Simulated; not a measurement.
# 1 ML Fe on W(110), 2 substrate layers: which magnetic order is lowest

Wanted: the moments of 1 ML Fe on W(110), 2 substrate layers and the energy of each order that was tried.

Method: r²SCAN; plane-wave spin-polarised DFT, collinear, PAW, self-consistent single point; PAW set soft_1.

### Step 1. Starting point

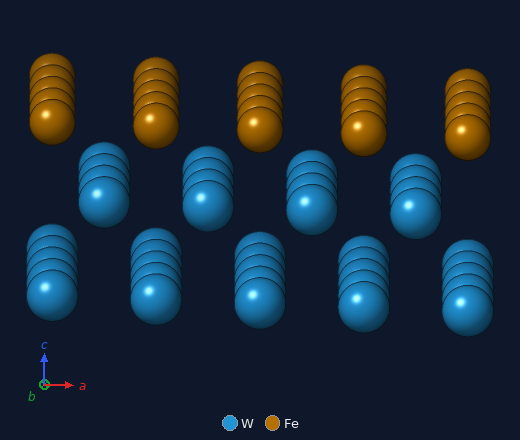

The cell as given, nearly edge on (tungsten blue, iron orange). 4×4×1 cells are drawn. Some periodic images of atoms are drawn too.

The cell holds 3 atoms: 2 W and 1 Fe. Its edges and angles: a = 2.741 Å, b = 2.741 Å, c = 18.339 Å, α = 90.0°, β = 90.0°, γ = 109.5°. pseudomorphic film on a typed substrate lattice, hard-sphere layer spacings, unrelaxed, 14 A of vacuum. Vacuum lies along c.

### Step 2. Start 1: ferro +

A self-consistent run from these starting moments shows which magnetic state they lead to.

All moments start parallel, the simplest order.

The input, input.yaml:

```yaml
crystal:
  lattice:
    - [1.582345, -2.237774, 0.0]
    - [1.582345, 2.237774, 0.0]
    - [0.0, 0.0, 18.338947]
  atoms:
    - { symbol: W, position: [0.0, 0.0, 0.381701] }
    - { symbol: W, position: [0.5, 0.5, 0.503724] }
    - { symbol: Fe, position: [0.0, 0.0, 0.618299], spin: 2.8 }
magnetization:
  spin_polarized: true
kpoints:
  mp_grid: { grid: [14, 14, 1] }
hamiltonian:
  xc: r2scan
  pseudopotentials: { kind: paw, paw: { folder: soft_1 } }
scf:
  occupations: { method: fermi_dirac, width: 0.1 }
  lower_state_search: "off"
checkpoint:
  write: ground.run
  compress: false
  write_wavefunctions: false
  write_every: 100000
```

Started as:

```bash
$ dft run input.yaml --threads 4 --pin off --max-ram 8192MiB --backend cpu --events-out ev --progress --plain --runs-dir out
```

Numbers of over 12 decimals in the logs are rounded to 6 here.

What it wrote:

```text
Engine: dft, x86_64-unknown-linux-gnu
Pseudopotentials: kind: paw
Pseudopotential: W, paw, valence charge 14, recommended cutoff 500 eV (meta_gga), soft_1/W.paw
Pseudopotential: Fe, paw, valence charge 16, recommended cutoff 500 eV (meta_gga), soft_1/Fe.paw
Functional definition: r2SCAN
  parameter k0 = 0.174
  parameter k1 = 0.065
  parameter a1 = 4.9479
  exchange = r2scan_x(k0 = k0, k1 = k1, a1 = a1)
  correlation = r2scan_c
Crystal: 3 atoms, lattice volume = 129.874 Å³
Basis set: ecut = 500 eV, 3239 PW (Γ), exchange–correlation on 80×80×540 points (64 copies of the dense FFT grid, shifted against one another)
Bands: 29, of which v1, the nominal top of the filled ones, is band 22 counted from 1 (21 counted from 0)
Symmetry: 4 space group operations
Space group: Cmm2 (ITA 35), of the structure as read, at distance tolerance 5.1e-5 Å
Magnetic group: BNS 35.165 (UNI 263), of the structure as read, at distance tolerance 5.1e-5 Å
k-points: 57 of 196
Non-local potential: W, projectors of the file, l = 0: 3, l = 1: 2, l = 2: 2, l = 3: 1
Non-local potential: Fe, projectors of the file, l = 0: 3, l = 1: 2, l = 2: 3, l = 3: 1
PAW form: soft (Blöchl's): semilocal exchange-correlation on the pseudo side does not see the compensation charge
PAW frozen core: W, regenerated for the run's functional (the file was generated under x = pbe(κ = 0.804, μ = 0.219515), c = pbe(β = 0.066725))
PAW frozen core: Fe, regenerated for the run's functional (the file was generated under x = pbe(κ = 0.804, μ = 0.219515), c = pbe(β = 0.066725))
PAW one-centre angular grid: W, 590 points (default); XC on 160 Gauss nodes
PAW one-centre angular grid: Fe, 590 points (default); XC on 160 Gauss nodes
Initial density: superposition of atomic densities (neutral atoms: chi_scale 0, normalization atom)
Starting moments: Σ|m| = 2.8 μB on 1 of 3 sites
Initial wavefunctions: pseudopotential atomic-orbital guess
Functional: x = r2scan, c = r2scan; τ floored in thin density (d = 2e-4 eV/Å³)
SCF iter   1: F=-25268.549256 eV  HF=-25279.870924 eV  |F-HF|=1.13e1  |Δ(HF+E_count)|=         —  Δρ=2.62e-2 (↑2.62e-2 ↓2.46e-2)  dr2=1.31e1  dr2_τ=3.50e-2  dr2_m=6.39e-2  M=2.817 μB ∫|m|=2.911 μB  β_m=1.00  ethr=3.10e-3  ⟨swp⟩=7.9  Hψ=16658  notcnv=0
preconditioner: auto → LDOS  [metal: Δε(μ)=0.003 eV  Ē_g=5.387 eV  σ=0.100 eV  W_gap=0.01  n_scr=12 (ndim 8)  ℏωp=14.6 eV  f_vac=0.545  D(μ)=3.48/eV (n_scr^D=12)]
spin=Collinear: LDOS preconditioning applied to the charge; magnetization (m = ρ↑ − ρ↓) channel mixes plain (no charge-response kernel on spin).
SCF iter   2: F=-25276.338592 eV  HF=-25279.328111 eV  |F-HF|=2.99e0  |Δ(HF+E_count)|=   5.43e-1  Δρ=1.90e-2 (↑1.90e-2 ↓1.30e-2)  dr2=3.90e0  dr2_τ=1.17e-2  dr2_m=8.58e-2  M=2.857 μB ∫|m|=3.124 μB  β_m=1.00  ethr=3.10e-3  ⟨swp⟩=2.5  Hψ=6583  notcnv=0  defer=4  κ⁻¹=1.0e0(r=1)
SCF iter   3: F=-25279.199304 eV  HF=-25279.096818 eV  |F-HF|=1.02e-1  |Δ(HF+E_count)|=   2.31e-1  Δρ=7.95e-3 (↑7.95e-3 ↓6.42e-3)  dr2=2.77e-1  dr2_τ=4.96e-3  dr2_m=2.67e-2  M=2.853 μB ∫|m|=3.266 μB  β_m=1.00  ethr=3.10e-3  ⟨swp⟩=2.8  Hψ=5937  notcnv=0  defer=4  κ⁻¹=1.3e-2(r=2)
SCF iter   4: F=-25279.373993 eV  HF=-25279.189163 eV  |F-HF|=1.85e-1  |Δ(HF+E_count)|=   9.23e-2  Δρ=4.31e-3 (↑4.31e-3 ↓3.94e-3)  dr2=5.24e-2  dr2_τ=6.23e-4  dr2_m=6.39e-3  M=2.855 μB ∫|m|=3.345 μB  β_m=1.00  ethr=6.28e-4  ⟨swp⟩=2.3  Hψ=6110  notcnv=0  defer=5  κ⁻¹=2.9e-3(r=3)
SCF iter   5: F=-25279.402899 eV  HF=-25279.288554 eV  |F-HF|=1.14e-1  |Δ(HF+E_count)|=   9.94e-2  Δρ=2.19e-3 (↑2.19e-3 ↓1.80e-3)  dr2=6.41e-3  dr2_τ=1.36e-4  dr2_m=2.66e-3  M=2.867 μB ∫|m|=3.393 μB  β_m=1.20  ethr=1.19e-4  ⟨swp⟩=2.4  Hψ=6525  notcnv=0  defer=5
Mixer restart at iter 5: flushing history
spin-set hold released at iteration 5 (site moments contracting): the magnetisation degrees of freedom join the quasi-Newton model from the next iteration; the mixer history was flushed
SCF iter   6: F=-25279.402865 eV  HF=-25279.330823 eV  |F-HF|=7.20e-2  |Δ(HF+E_count)|=   4.23e-2  Δρ=1.65e-3 (↑1.08e-3 ↓1.65e-3)  dr2=1.07e-2  dr2_τ=5.73e-5  dr2_m=8.75e-4  M=2.891 μB ∫|m|=3.435 μB  β_m=1.20  ethr=1.46e-5  ⟨swp⟩=2.3  Hψ=5754  notcnv=0  defer=5  κ⁻¹=1.0e0(r=1)
SCF iter   7: F=-25279.401581 eV  HF=-25279.342962 eV  |F-HF|=5.86e-2  |Δ(HF+E_count)|=   1.21e-2  Δρ=1.61e-3 (↑9.48e-4 ↓1.61e-3)  dr2=1.28e-2  dr2_τ=4.64e-5  dr2_m=6.97e-4  M=2.898 μB ∫|m|=3.443 μB  β_m=1.20  ethr=1.46e-5  ⟨swp⟩=1.0  Hψ=3769  notcnv=0  defer=5  κ⁻¹=1.5e-3(r=2)
SCF iter   8: F=-25279.401657 eV  HF=-25279.343560 eV  |F-HF|=5.81e-2  |Δ(HF+E_count)|=   5.99e-4  Δρ=1.60e-3 (↑9.43e-4 ↓1.60e-3)  dr2=1.28e-2  dr2_τ=4.60e-5  dr2_m=6.91e-4  M=2.898 μB ∫|m|=3.443 μB  β_m=1.20  ethr=1.46e-5  ⟨swp⟩=1.1  Hψ=3765  notcnv=0  defer=5  κ⁻¹=1.4e-5(r=3)
SCF iter   9: F=-25279.409151 eV  HF=-25279.398695 eV  |F-HF|=1.05e-2  |Δ(HF+E_count)|=   5.51e-2  Δρ=1.53e-3 (↑1.01e-3 ↓1.53e-3)  dr2=6.90e-3  dr2_τ=1.67e-4  dr2_m=1.40e-3  M=2.939 μB ∫|m|=3.473 μB  β_m=1.20  ethr=1.46e-5  ⟨swp⟩=2.9  Hψ=7454  notcnv=0  defer=5  κ⁻¹=1.3e-5(r=4)
[...]
SCF iter  11: F=-25279.417168 eV  HF=-25279.416037 eV  |F-HF|=1.13e-3  |Δ(HF+E_count)|=   4.50e-3  Δρ=3.62e-4 (↑3.62e-4 ↓3.36e-4)  dr2=2.02e-4  dr2_τ=1.59e-5  dr2_m=6.62e-5  M=2.956 μB ∫|m|=3.496 μB  β_m=1.20  ethr=2.20e-6  ⟨swp⟩=2.9  Hψ=7552  notcnv=0  defer=4  κ⁻¹=3.6e-6(r=6)
SCF iter  12: F=-25279.417393 eV  HF=-25279.416664 eV  |F-HF|=7.29e-4  |Δ(HF+E_count)|=   6.27e-4  Δρ=2.21e-4 (↑2.08e-4 ↓2.21e-4)  dr2=1.12e-4  dr2_τ=4.41e-6  dr2_m=1.60e-5  M=2.956 μB ∫|m|=3.499 μB  β_m=1.20  ethr=4.58e-7  ⟨swp⟩=2.8  Hψ=5827  notcnv=0  defer=4  κ⁻¹=3.2e-6(r=7)
SCF iter  13: F=-25279.417492 eV  HF=-25279.417267 eV  |F-HF|=2.25e-4  |Δ(HF+E_count)|=   6.03e-4  Δρ=1.67e-4 (↑1.40e-4 ↓1.67e-4)  dr2=3.26e-5  dr2_τ=2.27e-6  dr2_m=7.07e-6  M=2.952 μB ∫|m|=3.496 μB  β_m=1.20  ethr=2.56e-7  ⟨swp⟩=2.6  Hψ=6506  notcnv=0  defer=4  κ⁻¹=2.0e-6(r=8)
SCF iter  14: F=-25279.417556 eV  HF=-25279.417496 eV  |F-HF|=5.99e-5  |Δ(HF+E_count)|=   2.30e-4  Δρ=1.19e-4 (↑7.93e-5 ↓1.19e-4)  dr2=1.38e-5  dr2_τ=3.05e-7  dr2_m=1.19e-6  M=2.951 μB ∫|m|=3.494 μB  β_m=1.20  ethr=7.41e-8  ⟨swp⟩=2.8  Hψ=6389  notcnv=0  defer=4  κ⁻¹=3.4e-6(r=8)
SCF iter  15: F=-25279.417597 eV  HF=-25279.417574 eV  |F-HF|=2.35e-5  |Δ(HF+E_count)|=   7.73e-5  Δρ=8.69e-5 (↑5.12e-5 ↓8.69e-5)  dr2=6.69e-6  dr2_τ=1.08e-7  dr2_m=6.55e-7  M=2.949 μB ∫|m|=3.492 μB  β_m=1.20  ethr=3.13e-8  ⟨swp⟩=3.0  Hψ=6612  notcnv=0  defer=4  κ⁻¹=5.3e-6(r=8)
SCF iter  16: F=-25279.417621 eV  HF=-25279.417607 eV  |F-HF|=1.35e-5  |Δ(HF+E_count)|=   3.40e-5  Δρ=5.73e-5 (↑3.78e-5 ↓5.73e-5)  dr2=3.07e-6  dr2_τ=4.67e-8  dr2_m=1.77e-7  M=2.950 μB ∫|m|=3.492 μB  β_m=1.20  ethr=1.52e-8  ⟨swp⟩=2.8  Hψ=6210  notcnv=0  defer=4  κ⁻¹=2.7e-5(r=8)
SCF iter  17: F=-25279.417633 eV  HF=-25279.417627 eV  |F-HF|=6.38e-6  |Δ(HF+E_count)|=   1.96e-5  Δρ=3.62e-5 (↑2.37e-5 ↓3.62e-5)  dr2=1.19e-6  dr2_τ=1.71e-8  dr2_m=1.07e-7  M=2.951 μB ∫|m|=3.492 μB  β_m=1.20  ethr=6.98e-9  ⟨swp⟩=3.0  Hψ=6637  notcnv=0  defer=4  κ⁻¹=2.7e-5(r=8)
SCF iter  18: F=-25279.417639 eV  HF=-25279.417638 eV  |F-HF|=1.26e-6  |Δ(HF+E_count)|=   1.08e-5  Δρ=1.61e-5 (↑1.09e-5 ↓1.61e-5)  dr2=3.20e-7  dr2_τ=4.05e-9  dr2_m=1.38e-8  M=2.951 μB ∫|m|=3.492 μB  β_m=1.20  ethr=2.70e-9  ⟨swp⟩=3.0  Hψ=6889  notcnv=0  defer=4  κ⁻¹=3.8e-5(r=8)
SCF iter  19: F=-25279.417640 eV  HF=-25279.417639 eV  |F-HF|=2.00e-7  |Δ(HF+E_count)|=   1.59e-6  Δρ=1.09e-5 (↑6.87e-6 ↓1.09e-5)  dr2=2.93e-7  dr2_τ=1.81e-9  dr2_m=1.02e-8  M=2.951 μB ∫|m|=3.491 μB  β_m=1.20  ethr=7.27e-10  ⟨swp⟩=2.7  Hψ=6283  notcnv=0  defer=4  κ⁻¹=1.4e-4(r=8)
SCF iter  20: F=-25279.417640 eV  HF=-25279.417640 eV  |F-HF|=3.14e-8  |Δ(HF+E_count)|=   6.84e-7  Δρ=2.57e-6 (↑2.28e-6 ↓2.57e-6)  dr2=1.79e-8  dr2_τ=2.69e-10  dr2_m=1.26e-9  M=2.951 μB ∫|m|=3.491 μB  ethr=2.27e-10  ⟨swp⟩=1.9  Hψ=10371  notcnv=0
SCF 1 converged in 20 iterations: F = -25279.417640 eV  dr2 = 1.79e-8
  greatest PAW one-centre occupation: 1.003 electrons in one spin orbital (limit 2), on the Fe atom at site 2 (counted from 0), in its partial waves of l = 1
this state was not tested for a lower state beside it, because the mixer in use, unlike msr1, does not test its closes by its own steps (another_mixer; see scf.mixing.algorithm and scf.lower_state_search)
SCF converged after 20 iterations
Magnetization: 2.9507 μB (23.4754 up, 20.5246 down)
Absolute magnetization: 3.4946 μB (∫|ρ↑−ρ↓|, with the PAW one-centre terms)
Spin contamination: 0.3366 ħ² per cell (⟨S²⟩ above its minimum at these occupations)
Per-site moments (μB) at R_I (Å): [(0.016799, 1.130539), (-0.060368, 1.085023), (3.084012, 1.085023)]
Free energy (F): -25279.417640 eV
Harris-Foulkes:  -25279.417640 eV  (|F-HF|=3.14e-8)
Internal energy: -25279.334612 eV  (E = F + TS)
E sigma→0 (E₀):  -25279.376126 eV
Entropy (-TS):   -0.083028 eV (-27.676 meV/atom)
Fermi energy:    4.100870 eV
--- Per-component energies (eV) ---
  E_band       = -1163.740365
  E_kinetic    = 1163.833320
  E_local      = -36041.548748  (includes V_loc(G=0)·N_el)
  E_nonlocal   = 247.317564
  E_hartree    = 17386.678967
  E_xc         = -600.189438
  E_vxc        = -653.756507  (∫ρ·V_xc dr)
  E_paw        = -18611.705542  (= ΣΔE_a)
  E_vpaw       = -690.488379  (= ΣTr[D̂ρ^β])
  E_aug_tail   = -0.001023  (compensation charges beyond the density's cutoff)
  E_vtau       = 37.526838  (kinetic-family band-sum trace: ∫τ·v_τ [+ j·A + Jᵃ·Aᵃ] dr)
  E_ewald      = 11177.746068
  E_core_change = -1.465782  (= ΣΔE_core)
  E_smearing   = -0.083028  (= −TS)
  E_closure    = 0.000000  (closes the sum)
  Σ components = -25279.417640   (vs F -25279.417640, Δ=0.00e0)
```

It took 56 s on 4 threads of AMD EPYC 7R43, shared host; peak memory 0.87 GiB; 3.2 min of CPU time.

Site moment by atom:

| atom | site moment (μB) |
| --- | --- |
| W1 | 0.02 |
| W2 | -0.06 |
| Fe3 | 3.08 |

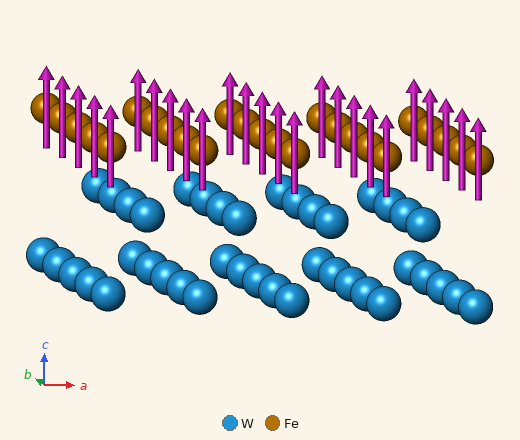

Site moment as arrows, the longest 3.08 μB. Up and down stand for the sign. Arrows give size and sign along the axis of quantisation, drawn up and down the page. 4×4×1 cells are drawn. Some periodic images of atoms are drawn too.

The run ends ferromagnetic, with moments up to 3.08 μB.

### Step 3. Start 2: antiferro q=(1/2,1/2,0) +−

Wavevectors q are in fractions of the reciprocal vectors of the first cell as typed.

Opposed moments come next; the k mesh has the same density, so that energies compare.

This order needs a doubled cell of 6 atoms.

input.yaml, the sections that differ from step 2:

```yaml
crystal:
  lattice:
    - [3.16469, -4.475548, 0.0]
    - [3.16469, 0.0, 0.0]
    - [0.0, 0.0, 18.338947]
  atoms:
    - { symbol: W, position: [0.0, 0.0, 0.381701] }
    - { symbol: W, position: [0.5, 0.0, 0.381701] }
    - { symbol: W, position: [0.0, 0.5, 0.503724] }
    - { symbol: W, position: [0.5, 0.5, 0.503724] }
    - { symbol: Fe, position: [0.0, 0.0, 0.618299], spin: 2.8 }
    - { symbol: Fe, position: [0.5, 0.0, 0.618299], spin: -2.8 }
kpoints:
  mp_grid: { grid: [7, 14, 1] }
# magnetization, hamiltonian, scf, checkpoint: as in step 2
```

What it wrote:

```text
[...]
Crystal: 6 atoms, lattice volume = 259.748 Å³
Basis set: ecut = 500 eV, 6553 PW (Γ), exchange–correlation on 160×96×540 points (64 copies of the dense FFT grid, shifted against one another)
Bands: 57, of which v1, the nominal top of the filled ones, is band 44 counted from 1 (43 counted from 0)
Symmetry: 4 space group operations
[...]
k-points: 32 of 98
[...]
Starting moments: Σ|m| = 5.6 μB on 2 of 6 sites
Starting magnetic order: antiferromagnet; a translation exchanges its spin sublattices: spin-degenerate at every k-point
[...]
SCF iter   1: F=-50536.600073 eV  HF=-50559.396860 eV  |F-HF|=2.28e1  |Δ(HF+E_count)|=         —  Δρ=2.59e-2 (↑2.59e-2 ↓2.59e-2)  dr2=2.62e1  dr2_τ=7.08e-2  dr2_m=9.52e-2  M=0.000 μB ∫|m|=5.590 μB  β_m=1.00  ethr=3.10e-3  ⟨swp⟩=8.5  Hψ=8387  notcnv=0  defer=2
[...]
SCF iter  19: F=-50558.598049 eV  HF=-50558.598049 eV  |F-HF|=1.20e-8  |Δ(HF+E_count)|=   5.63e-7  Δρ=1.51e-6 (↑1.51e-6 ↓1.51e-6)  dr2=1.45e-9  dr2_τ=1.11e-10  dr2_m=4.99e-9  M=0.000 μB ∫|m|=6.986 μB  ethr=2.92e-11  ⟨swp⟩=3.0  Hψ=4786  notcnv=0
SCF 1 converged in 19 iterations: F = -50558.598049 eV  dr2 = 1.45e-9
[...]
SCF converged after 19 iterations
Magnetization: 0.0000 μB (44.0000 up, 44.0000 down)
Absolute magnetization: 6.9893 μB (∫|ρ↑−ρ↓|, with the PAW one-centre terms)
[...]
Per-site moments (μB) at R_I (Å): [(0.074306, 1.130539), (-0.074306, 1.130539), (-0.143894, 1.085023), (0.143894, 1.085023), (2.987259, 1.085023), (-2.987259, 1.085023)]
Free energy (F): -50558.598049 eV
[...]
Internal energy: -50558.434230 eV  (E = F + TS)
E sigma→0 (E₀):  -50558.516139 eV
Entropy (-TS):   -0.163819 eV (-27.303 meV/atom)
Fermi energy:    4.108371 eV
[...]
```

It took 67 s on 4 threads; peak memory 1.6 GiB.

(Continued in part 2 of 2.)

[Logs and program files are shortened in this print: banners, set-up blocks, solver, clock and traceback lines can be left out without a mark of their own.]

[Logs are printed without paths, hosts, clocks, repeated set-up lines and the standing remarks that a program may print on its own settings, such as how far it seeks lower states.]

[Hosts, paths, dates, database ids (printed as entryN), source tags and the programs' standing remarks are cut or masked in the printed files.]

[Where a cell is said to come from a database of computed structures, the database is the Materials Project.]
